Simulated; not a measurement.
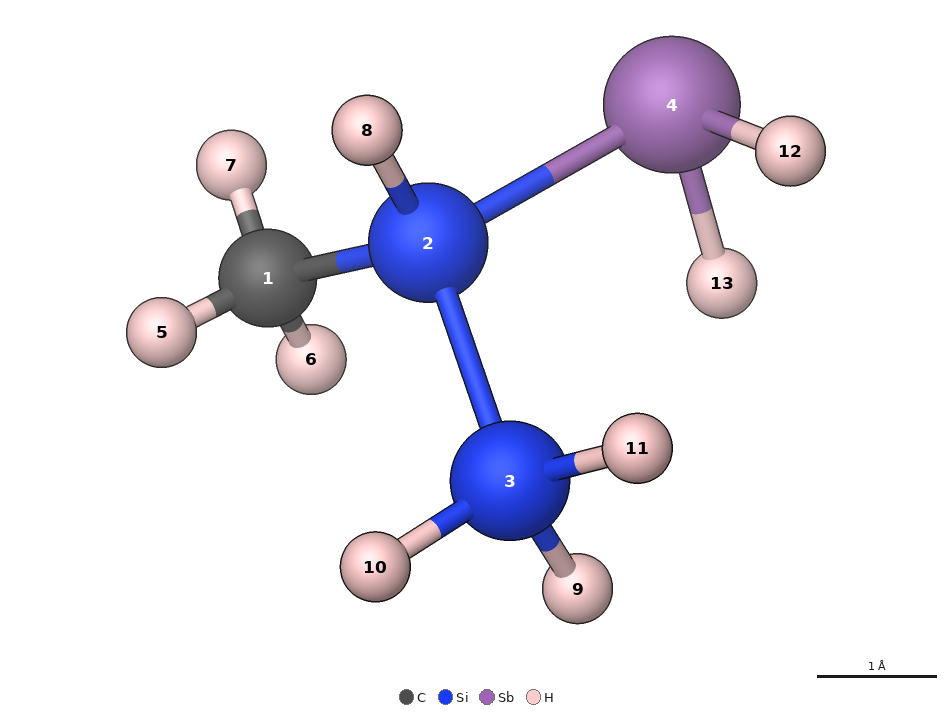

The computed structure is the end point of a PBE-D4/def2-SVP optimisation. No frequency run is at hand to confirm it as a minimum.

**How are the neighbours of atom 1 arranged?**

C1 has 4 neighbours (Si2 at 1.90, H5 at 1.11, H6 at 1.11, H7 at 1.11 Å); the arrangement is tetrahedral.

**Describe the coordination of atom 3.**

Si3 has 4 neighbours (Si2 at 2.35, H9 at 1.51, H10 at 1.51, H11 at 1.51 Å); the arrangement is tetrahedral.

**How are the neighbours of atom 2 arranged?**

Si2 has 4 neighbours (C1 at 1.90, Si3 at 2.35, Sb4 at 2.62, H8 at 1.51 Å); the arrangement is tetrahedral.

**Describe the coordination of atom 4.**

Sb4 has 3 neighbours (Si2 at 2.62, H12 at 1.73, H13 at 1.74 Å); the arrangement is trigonal pyramidal.

Time and hardware: a run of the calculation behind this (13 atoms in its input) took 14 s of wall time on 4 threads of Arm Neoverse N1. The host was shared with other jobs. The program was a development build.
